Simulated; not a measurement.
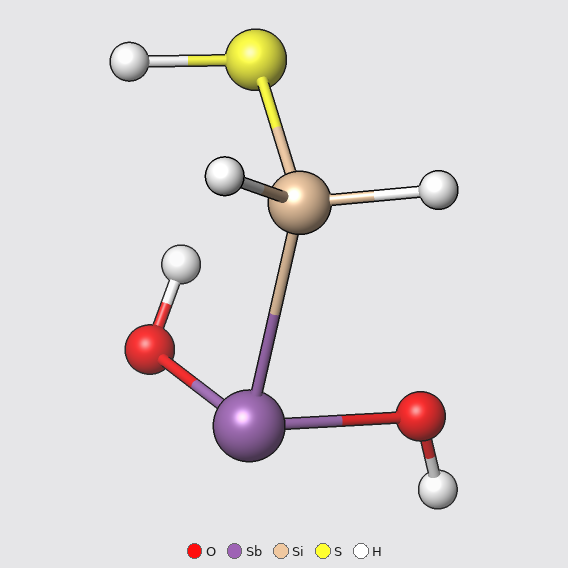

A ball-and-stick model of a molecule. Every bond is drawn as one stick, whatever its order.

Give the formula.

Answer. H5O2SSbSi, 10 atoms: 5 hydrogen, 2 oxygen, 1 sulfur, 1 antimony and 1 silicon.

Give the symmetry (Schoenflies symbol).

Answer. C1.

The parts below concern this one geometry. Atoms keep their numbers from picture to picture. The computed structure is the end point of a PBE0-D4/def2-TZVP optimisation.

Shape

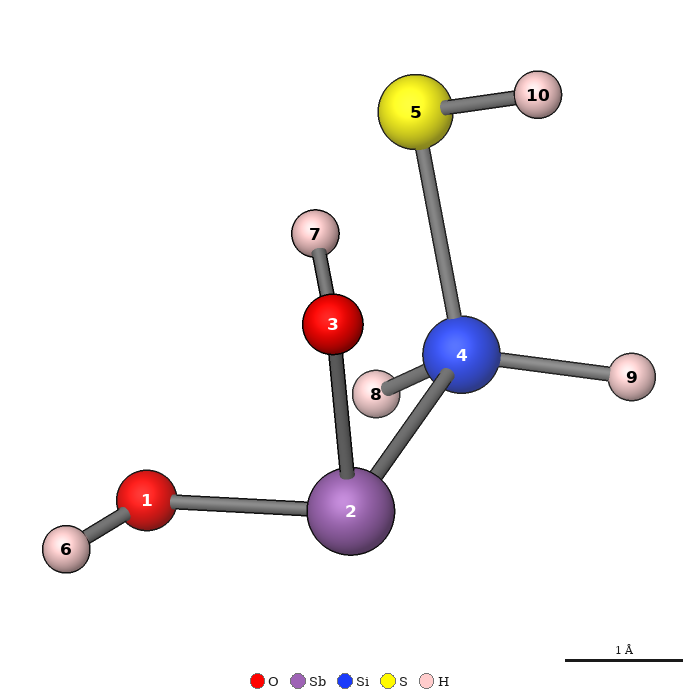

The atoms are numbered.

Give these bond angles: Sb2–O1–H6, O1–Sb2–O3, O1–Sb2–Si4, O3–Sb2–Si4, Sb2–O3–H7, Sb2–Si4–S5, Sb2–Si4–H8, Sb2–Si4–H9, S5–Si4–H8, S5–Si4–H9, Si4–S5–H10.

| angle | degrees |
| --- | --- |
| Sb2–O1–H6 | 111.7 |
| O1–Sb2–O3 | 98.7 |
| O1–Sb2–Si4 | 86.7 |
| O3–Sb2–Si4 | 92.7 |
| Sb2–O3–H7 | 110.4 |
| Sb2–Si4–S5 | 107.1 |
| Sb2–Si4–H8 | 110.8 |
| Sb2–Si4–H9 | 113.4 |
| S5–Si4–H8 | 106.1 |
| S5–Si4–H9 | 109.2 |
| Si4–S5–H10 | 94.1 |

Vibrations

Harmonic vibrations computed with RKS PBE0-D4/def2-TZVP, core potentials on Sb at a stationary point of the same level.

How many vibrational modes are there, and where do they lie?

Answer. 24 modes: 39, 111, 132, 158, 201, 216, 272, 296, 404, 497, 511, 599, 605, 624, 752, 812, 889, 905, 966, 2205, 2242, 2708, 3734, 3875 cm⁻¹.

Electronic properties

Method: RKS PBE0-D4/def2-QZVPP, core potentials on Sb.

What does the calculation give?

- HOMO energy (Kohn–Sham orbital): −6.87 eV
- LUMO energy (Kohn–Sham orbital): −1.28 eV
- HOMO–LUMO gap: 5.59 eV
- dispersion correction: −26.0 kJ/mol

Charges

The questions are on Mulliken charges. Properties computed with RKS PBE-D4/def2-TZVPP, core potentials on Sb.

Which atom carries the highest charge (most positive or least negative)?

Answer. Sb2 (0.67 e).

And the lowest?

Answer. O3 (−0.49 e).

Give the Mulliken charges atom by atom.

```tsv
atom	value (e)
O1	−0.48
Sb2	0.67
O3	−0.49
Si4	0.13
S5	−0.25
H6	0.18
H7	0.18
H8	−0.03
H9	−0.04
H10	0.13
```

Mulliken values depend strongly on the basis set and can even reverse the polarity of a bond.

Wall-clock times with 10 atoms in the input: PBE-D4/def2-TZVPP single point, 3.2 s; PBE0-D4/def2-QZVPP single point, 11 s; PBE0-D4/def2-TZVP relaxation, 81 s; PBE0-D4/def2-TZVP vibrational analysis, 3.5 min. They ran on 4 threads (processor not recorded). Each time covers all that its run computed. The program was a development build.
